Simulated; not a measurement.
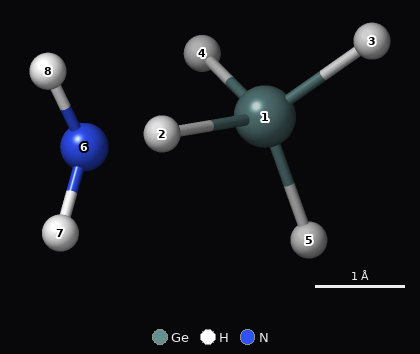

The input geometry (ball-and-stick view, seen at a tilt; atoms are numbered from 1 in the order of the input). Sticks mark near contacts. Bond lengths as drawn: Ge–H 1.55 to 1.80 Å and H–N 1.06 Å.

**GeNH6: geometry relaxation**

System: GeNH6, multiplicity 2.
Method: UHF/def2-SVP.

The input holds or restrains some coordinates. It belongs to a series of runs on one base structure; here: pulled along the bonds that form and break, towards end A. Figures and captions count atoms from 1; the log counts them from 0 in places.

**Input**
```yaml
crystal:
  periodic: [false, false, false]
  atoms:
    - { symbol: Ge, position_ang: [0.0, 0.0, 0.0] }
    - { symbol: H, position_ang: [0.0, 0.0, 1.8] }
    - { symbol: H, position_ang: [1.4616, 0.0, -0.5162] }
    - { symbol: H, position_ang: [-0.73, 1.2648, -0.5162] }
    - { symbol: H, position_ang: [-0.73, -1.2648, -0.5162] }
    - { symbol: "N", position_ang: [0.0, 0.0, 3.16] }
    - { symbol: H, position_ang: [-0.496, -0.7725, 3.69] }
    - { symbol: H, position_ang: [0.496, 0.7725, 3.69] }
magnetization:
  spin_polarized: true
  initial_magnetization: 1
basis:
  gaussian: { orbitals: def2-SVP }
hamiltonian:
  xc: hf
relax:
  f_tol: 0.15
  max_steps: 25
  restrain:
    - { distance: [1, 5], at: 2.26, k: 30.0 }
    - { distance: [0, 1], at: 1.55, k: 30.0 }
output:
  orbitals: {}
```

Command:
```bash
dft run input.yaml --threads 2 --pin off --max-ram 3072MiB --backend cpu --events-out ev --progress --plain --runs-dir out
```

**Log**
```
The last accepted step is kept in [file] (removed where the run ends without a failure and the disk answers)
Engine: dft, x86_64-unknown-linux-gnu
Functional definition: HF
  exchange = exact_x
  correlation = 0
840 factors; integrals over basis functions are off by at most 6.1e-4 eV
mean field evaluation 1: about -58035.5590 eV, gradient 2.1e1 eV
mean field evaluation 2: about -58035.5598 eV, gradient 2.1e1 eV
mean field evaluation 4: about -58038.0643 eV, gradient 2.4e0 eV
mean field evaluation 8: about -58038.1681 eV, gradient 1.1e-1 eV
mean field evaluation 16: about -58037.8840 eV, gradient 1.3e0 eV
mean field evaluation 32: about -58037.9922 eV, gradient 9.9e-2 eV
mean field evaluation 64: about -58035.5587 eV, gradient 2.1e1 eV
mean field -58038.16849702 eV, -2132.8633525819 hartree, gradient 2.5e-5 eV, S^2 0.788739; 1 other end points of the search recorded, 0 dependent functions left out
the calculation of the forces begins
reference -58038.16849702 eV, -2132.8633525819 hartree; 23, 22 occupied and 53, 54 virtual orbitals, 840 factors
relax step   1: F+E_penalty+E_count = -58038.16849702 eV  Δ(F+E_penalty+E_count) = +0.000e0 eV  max|allowed force component| = 3.119e0 eV/Å  E_restraint = 13.08750000 eV  max|allowed force component, restraints' pulls added| = 3.138e1 eV/Å  Δτ_max = 0.0000 Å  (126 SCF iters, accepted)
  distance H 1 - N 5 = 1.3600 Å
  distance Ge 0 - H 1 = 1.8000 Å
these checks for a lower state are left out or cut short: starts, cluster_reference, orbital_swaps, neighbouring_geometries, increment
840 factors; integrals over basis functions are off by at most 8.2e-4 eV
mean field -58038.77056942 eV, -2132.8854783346 hartree, gradient 2.5e-5 eV, S^2 0.758982; 1 other end points of the search recorded, 0 dependent functions left out
the calculation of the forces begins
reference -58038.77056942 eV, -2132.8854783346 hartree; 23, 22 occupied and 53, 54 virtual orbitals, 840 factors
relax step   2: F+E_penalty+E_count = -58038.77056942 eV  Δ(F+E_penalty+E_count) = -6.021e-1 eV  max|allowed force component| = 2.208e0 eV/Å  E_restraint = 4.74907537 eV  max|allowed force component, restraints' pulls added| = 2.064e1 eV/Å  Δτ_max = 0.1981 Å  (77 SCF iters, accepted)
  distance H 1 - N 5 = 1.6999 Å
  distance Ge 0 - H 1 = 1.6042 Å
these checks for a lower state are left out or cut short: starts, cluster_reference, orbital_swaps, neighbouring_geometries, increment
840 factors; integrals over basis functions are off by at most 9.3e-4 eV
mean field -58038.90224454 eV, -2132.8903173061 hartree, gradient 2.4e-5 eV, S^2 0.758352; 0 other end points of the search recorded, 0 dependent functions left out
the calculation of the forces begins
reference -58038.90224454 eV, -2132.8903173061 hartree; 23, 22 occupied and 53, 54 virtual orbitals, 840 factors
relax step   3: F+E_penalty+E_count = -58038.90224454 eV  Δ(F+E_penalty+E_count) = -1.317e-1 eV  max|allowed force component| = 2.385e0 eV/Å  E_restraint = 1.08939198 eV  max|allowed force component, restraints' pulls added| = 5.268e0 eV/Å  Δτ_max = 0.1947 Å  (32 SCF iters, accepted)
  distance H 1 - N 5 = 2.0156 Å
  distance Ge 0 - H 1 = 1.4365 Å
these checks for a lower state are left out or cut short: starts, cluster_reference, orbital_swaps, neighbouring_geometries, increment
840 factors; integrals over basis functions are off by at most 7.6e-4 eV
mean field evaluation 96: about -58039.3477 eV, gradient 2.4e-5 eV
mean field -58039.34774622 eV, -2132.9066891908 hartree, gradient 2.4e-5 eV, S^2 0.758153; 0 other end points of the search recorded, 0 dependent functions left out
the calculation of the forces begins
reference -58039.34774622 eV, -2132.9066891908 hartree; 23, 22 occupied and 53, 54 virtual orbitals, 840 factors
relax step   4: F+E_penalty+E_count = -58039.34774622 eV  Δ(F+E_penalty+E_count) = -4.455e-1 eV  max|allowed force component| = 2.721e0 eV/Å  E_restraint = 0.03566159 eV  max|allowed force component, restraints' pulls added| = 1.685e0 eV/Å  Δτ_max = 0.1948 Å  (36 SCF iters, accepted)
  distance H 1 - N 5 = 2.2175 Å
  distance Ge 0 - H 1 = 1.5261 Å
these checks for a lower state are left out or cut short: starts, cluster_reference, orbital_swaps, neighbouring_geometries, increment
840 factors; integrals over basis functions are off by at most 8.0e-4 eV
mean field -58039.66888883 eV, -2132.9184909639 hartree, gradient 1.8e-5 eV, S^2 0.759107; 0 other end points of the search recorded, 0 dependent functions left out
the calculation of the forces begins
reference -58039.66888883 eV, -2132.9184909639 hartree; 23, 22 occupied and 53, 54 virtual orbitals, 840 factors
relax step   5: F+E_penalty+E_count = -58039.66888883 eV  Δ(F+E_penalty+E_count) = -3.211e-1 eV  max|allowed force component| = 1.857e0 eV/Å  E_restraint = 0.00723267 eV  max|allowed force component, restraints' pulls added| = 1.857e0 eV/Å  Δτ_max = 0.1938 Å  (38 SCF iters, accepted)
  distance H 1 - N 5 = 2.2816 Å
  distance Ge 0 - H 1 = 1.5539 Å
these checks for a lower state are left out or cut short: starts, cluster_reference, orbital_swaps, neighbouring_geometries, increment
840 factors; integrals over basis functions are off by at most 7.9e-4 eV
mean field -58039.85762458 eV, -2132.9254268748 hartree, gradient 2.3e-5 eV, S^2 0.758446; 0 other end points of the search recorded, 0 dependent functions left out
the calculation of the forces begins
reference -58039.85762458 eV, -2132.9254268748 hartree; 23, 22 occupied and 53, 54 virtual orbitals, 840 factors
relax step   6: F+E_penalty+E_count = -58039.85762458 eV  Δ(F+E_penalty+E_count) = -1.887e-1 eV  max|allowed force component| = 7.193e-1 eV/Å  E_restraint = 0.00362855 eV  max|allowed force component, restraints' pulls added| = 7.193e-1 eV/Å  Δτ_max = 0.0754 Å  (27 SCF iters, accepted)
  distance H 1 - N 5 = 2.2751 Å
  distance Ge 0 - H 1 = 1.5463 Å
these checks for a lower state are left out or cut short: starts, cluster_reference, orbital_swaps, neighbouring_geometries, increment
840 factors; integrals over basis functions are off by at most 7.9e-4 eV
mean field -58039.88743902 eV, -2132.9265225352 hartree, gradient 2.1e-5 eV, S^2 0.757994; 0 other end points of the search recorded, 0 dependent functions left out
the calculation of the forces begins
reference -58039.88743902 eV, -2132.9265225352 hartree; 23, 22 occupied and 53, 54 virtual orbitals, 840 factors
relax step   7: F+E_penalty+E_count = -58039.88743902 eV  Δ(F+E_penalty+E_count) = -2.981e-2 eV  max|allowed force component| = 6.451e-1 eV/Å  E_restraint = 0.00357415 eV  max|allowed force component, restraints' pulls added| = 9.887e-2 eV/Å  Δτ_max = 0.0816 Å  (30 SCF iters, accepted)
  distance H 1 - N 5 = 2.2743 Å
  distance Ge 0 - H 1 = 1.5443 Å
840 factors; integrals over basis functions are off by at most 7.9e-4 eV
mean field evaluation 128: about -58037.7303 eV, gradient 1.5e0 eV
```

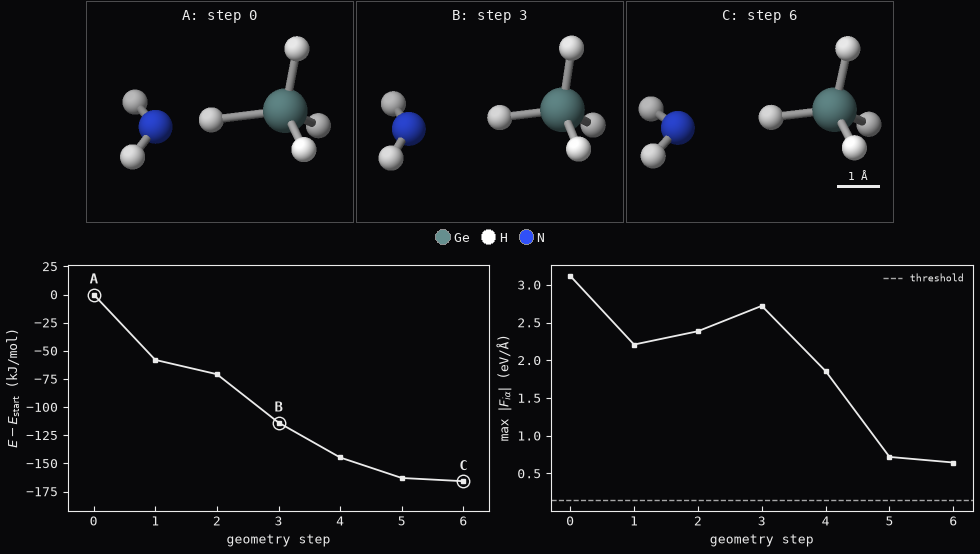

Frames of the restrained relaxation (ball-and-stick view, seen at a tilt) above the curves, on which the letters mark them (the first geometry is step 0 here and step 1 in the log).

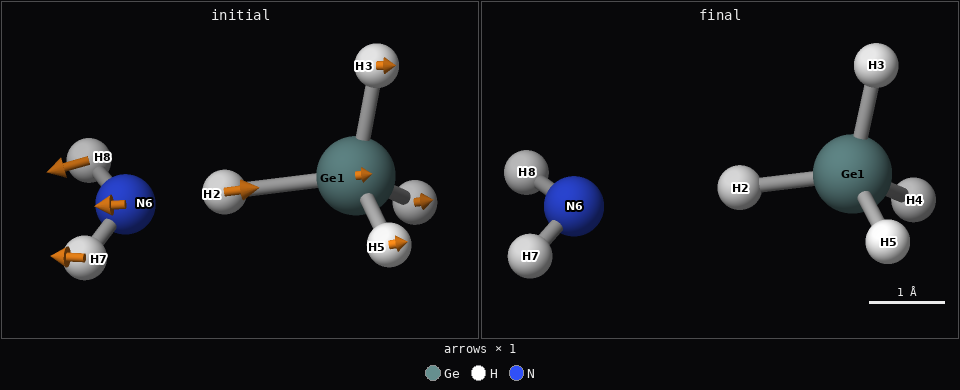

Before (left) and after (right) the restrained relaxation, at one scale (ball-and-stick view, seen at a tilt). The orange arrows give the displacements, at true length. The atom that moves furthest after the best rigid fit is H8 (0.59 Å). Largest moves by element: H 0.59 Å, N 0.43 Å, Ge 0.23 Å. Among the contacts that change: Ge1–H2 1.800 → 1.544 Å, N6–H7 1.060 → 1.014 Å, N6–H8 1.060 → 1.017 Å, Ge1–H3 1.550 → 1.537 Å. Among the angles that change: H7–N6–H8 120.0° → 103.6°. After 6 geometry steps the energy has fallen by 165.9 kJ/mol. The largest force component goes from 3.1 to 0.65 eV/Å. (Atoms are counted from 1 in the order of the input.)

```
mean field -58039.88743902 eV, -2132.9265225352 hartree, gradient 2.1e-5 eV, S^2 0.757994; 1 other end points of the search recorded, 0 dependent functions left out
the calculation of the forces begins
reference -58039.88743902 eV, -2132.9265225352 hartree; 23, 22 occupied and 53, 54 virtual orbitals, 840 factors
Total energy: -58039.88743902 eV, -2132.9265225352 hartree
Atom 0 at    -0.001558    -0.003247    -0.227068 Å, force     0.000079     0.000528     0.148798 eV/Å
Atom 1 at     0.001196    -0.000175     1.317225 Å, force    -0.001036    -0.002372    -0.645133 eV/Å
Atom 2 at     1.433625    -0.004538    -0.778409 Å, force     0.013037    -0.000273     0.016749 eV/Å
Atom 3 at    -0.720887     1.239486    -0.776484 Å, force    -0.007337     0.011557     0.015147 eV/Å
Atom 4 at    -0.720710    -1.248085    -0.772148 Å, force    -0.008450    -0.014031     0.013495 eV/Å
Atom 5 at     0.020531     0.024847     3.591349 Å, force     0.068575     0.103602     0.439559 eV/Å
Atom 6 at    -0.435470    -0.674194     4.167254 Å, force    -0.061152    -0.093456     0.046458 eV/Å
Atom 7 at     0.424873     0.665907     4.269681 Å, force    -0.003717    -0.005555    -0.035072 eV/Å
Dipole moment:    -0.015102    -0.016837     0.627462 e Å
```

**Trajectory as extended XYZ (Å, eV, eV/Å), 7 frames, from step=1 to step=7**
```
8
Properties=species:S:1:pos:R:3:forces:R:3 step=1 energy=-58038.16850
Ge    0.0000    0.0000    0.0000    0.0335   0.0315  -0.7270
H     0.0000    0.0000    1.8000   -0.0002  -0.0005   3.1191
H     1.4616    0.0000   -0.5162   -0.2510  -0.0083   0.1734
H    -0.7300    1.2648   -0.5162    0.1101  -0.2059   0.1661
H    -0.7300   -1.2648   -0.5162    0.1108   0.1903   0.1749
N     0.0000    0.0000    3.1600   -0.0031  -0.0069   0.2871
H    -0.4960   -0.7725    3.6900    1.1753   1.8306  -1.5970
H     0.4960    0.7725    3.6900   -1.1755  -1.8307  -1.5966
8
Properties=species:S:1:pos:R:3:forces:R:3 step=2 energy=-58038.77057
Ge    0.0004    0.0005   -0.0023    0.0049  -0.0088   0.7361
H     0.0000    0.0000    1.6019    0.0019   0.0029  -2.2083
H     1.4578   -0.0002   -0.5129   -0.1090   0.0007  -0.2074
H    -0.7284    1.2617   -0.5130    0.0500  -0.0845  -0.2116
H    -0.7282   -1.2618   -0.5127    0.0530   0.0913  -0.2077
N     0.0000   -0.0001    3.3018    0.0017   0.0018  -0.8902
H    -0.4949   -0.7708    3.7143    0.3136   0.4886   1.4955
H     0.4949    0.7707    3.7143   -0.3160  -0.4920   1.4937
8
Properties=species:S:1:pos:R:3:forces:R:3 step=3 energy=-58038.90224
Ge    0.0003    0.0001   -0.0293    0.0076   0.0041  -1.8621
H     0.0001    0.0001    1.4072    0.0006   0.0008   1.4188
H     1.4579   -0.0001   -0.5224   -0.0580  -0.0002  -0.2402
H    -0.7284    1.2619   -0.5226    0.0261  -0.0447  -0.2428
H    -0.7283   -1.2619   -0.5223    0.0242   0.0410  -0.2420
N     0.0000    0.0000    3.4228   -0.0064  -0.0107  -2.3849
H    -0.5027   -0.7829    3.7790    0.2097   0.3268   1.7739
H     0.5026    0.7828    3.7789   -0.2038  -0.3171   1.7793
8
Properties=species:S:1:pos:R:3:forces:R:3 step=4 energy=-58039.34775
Ge    0.0006    0.0005   -0.1762   -0.0054  -0.0085   0.5811
H     0.0002    0.0003    1.3499    0.0012   0.0023  -0.2676
H     1.4631   -0.0002   -0.6315   -0.0008   0.0010  -0.3039
H    -0.7312    1.2667   -0.6319    0.0016  -0.0006  -0.3039
H    -0.7310   -1.2668   -0.6310    0.0039   0.0066  -0.3015
N    -0.0004   -0.0008    3.5674    0.0607   0.0918  -2.7211
H    -0.4914   -0.7653    3.9721    0.1268   0.1988   1.6852
H     0.4916    0.7656    3.9726   -0.1879  -0.2915   1.6318
8
Properties=species:S:1:pos:R:3:forces:R:3 step=5 energy=-58039.66889
Ge    0.0007    0.0007   -0.2006   -0.0039  -0.0050   0.0762
H     0.0010    0.0019    1.3533    0.0000  -0.0003  -0.7912
H     1.4302   -0.0001   -0.7736    0.0085   0.0008   0.0969
H    -0.7146    1.2382   -0.7740   -0.0033   0.0072   0.0969
H    -0.7145   -1.2383   -0.7721   -0.0017  -0.0029   0.0997
N     0.0045    0.0045    3.6349   -0.4087  -0.6407  -0.0309
H    -0.4899   -0.7619    4.1658    1.1919   1.8567  -0.0071
H     0.4841    0.7551    4.1577   -0.7828  -1.2158   0.4595
8
Properties=species:S:1:pos:R:3:forces:R:3 step=6 energy=-58039.85762
Ge    0.0006    0.0002   -0.2239    0.0017   0.0018   0.2145
H     0.0025    0.0019    1.3225   -0.0005   0.0010  -0.6657
H     1.4389   -0.0004   -0.7687   -0.0055  -0.0010   0.0007
H    -0.7195    1.2457   -0.7678    0.0020  -0.0048   0.0015
H    -0.7198   -1.2468   -0.7640    0.0023   0.0033  -0.0003
N     0.0022    0.0010    3.5976   -0.0036  -0.0053   0.6426
H    -0.4544   -0.7062    4.1929    0.4619   0.7193  -0.0937
H     0.4511    0.7045    4.2028   -0.4583  -0.7143  -0.0997
8
Properties=species:S:1:pos:R:3:forces:R:3 step=7 energy=-58039.88744
Ge   -0.0016   -0.0032   -0.2271    0.0001   0.0005   0.1488
H     0.0012   -0.0002    1.3172   -0.0010  -0.0024  -0.6451
H     1.4336   -0.0045   -0.7784    0.0130  -0.0003   0.0167
H    -0.7209    1.2395   -0.7765   -0.0073   0.0116   0.0151
H    -0.7207   -1.2481   -0.7721   -0.0084  -0.0140   0.0135
N     0.0205    0.0248    3.5913    0.0686   0.1036   0.4396
H    -0.4355   -0.6742    4.1673   -0.0612  -0.0935   0.0465
H     0.4249    0.6659    4.2697   -0.0037  -0.0056  -0.0351
```

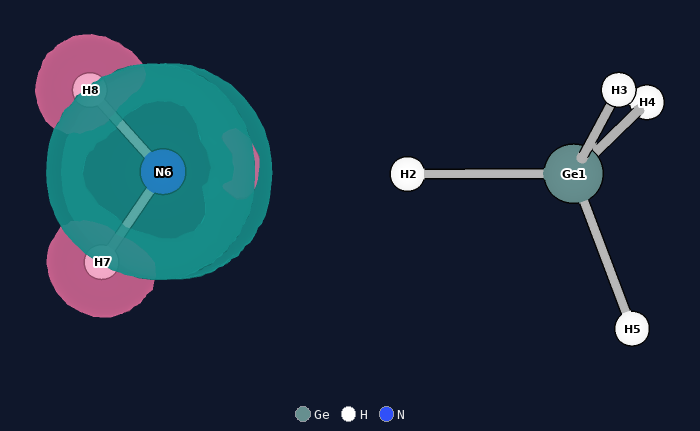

Isosurfaces of the spin density at +0.02 (teal) and −0.02 e/Å³ (pink), seen face on. The unpaired spin (1 electron) lies mostly on N6 (about 0.9), in electrons by Hirshfeld's partition.

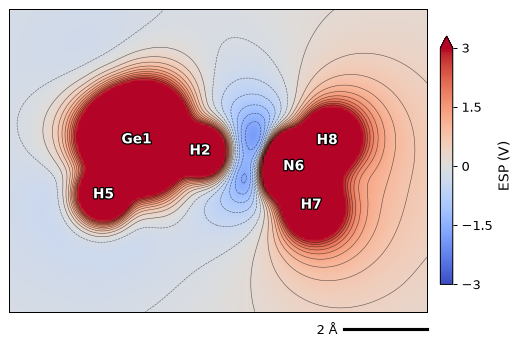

Electrostatic potential on the plane of atoms H7, N6 and H8. The section cuts through Ge, H and N sites.

**Summary**

```json
{"quantity": "outcome", "value": "converged under the restraints of the input"}
{"quantity": "total energy", "value": "−58039.8874 eV"}
{"quantity": "mean-field energy", "value": "−58039.8874 eV"}
{"quantity": "⟨S²⟩", "value": "0.758"}
{"quantity": "largest force (length of the vector) at the end, held atoms and coordinates included", "value": "0.645 eV/Å"}
{"quantity": "hardware", "value": "2 threads of Intel Xeon (Sapphire Rapids), 32 GiB of memory available, shared host"}
{"quantity": "wall time", "value": "9.2 s (CPU time 16 s)"}
{"quantity": "peak memory", "value": "0.19 GiB"}
```
